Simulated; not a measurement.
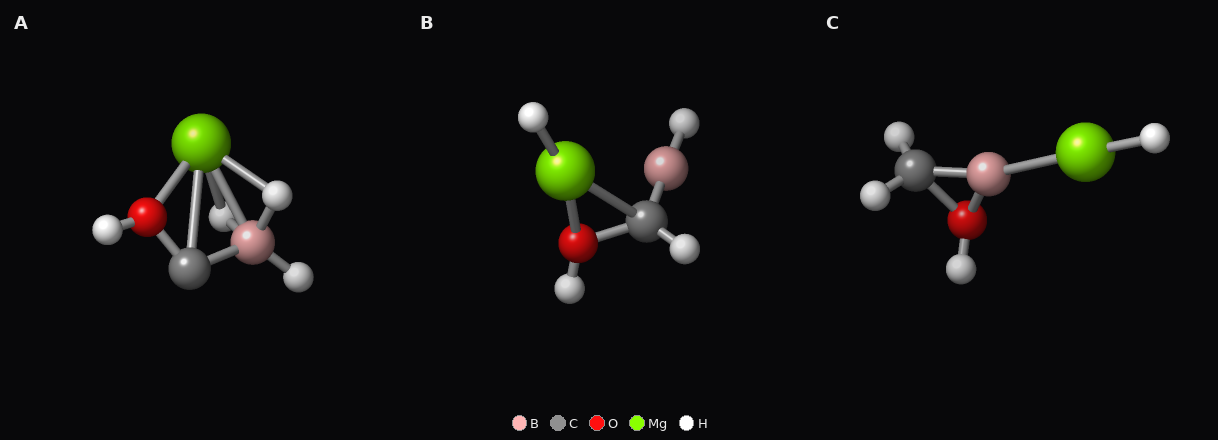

3 stationary structures of one formula. Charge +1, singlet. Geometries: PBE0-D4/def2-TZVP. Electronic energies: PBE0-D4/def2-TZVPP, without zero-point energy. No frequency run is at hand to confirm each as a minimum. Each is one conformer, not always the lowest.

> Which structure is the most stable?

B is lowest (C1); C lies 22.6 kJ/mol above it (C1), A lies 67.9 kJ/mol above it (Cs).

Cost: 3 timed runs behind this (PBE0-D4/def2-TZVPP; inputs of 8 atoms) took 1.3 to 1.4 s of wall time each, on 2 threads of Intel Xeon 6975P-C. The hosts were shared with other jobs. The program was a development build.
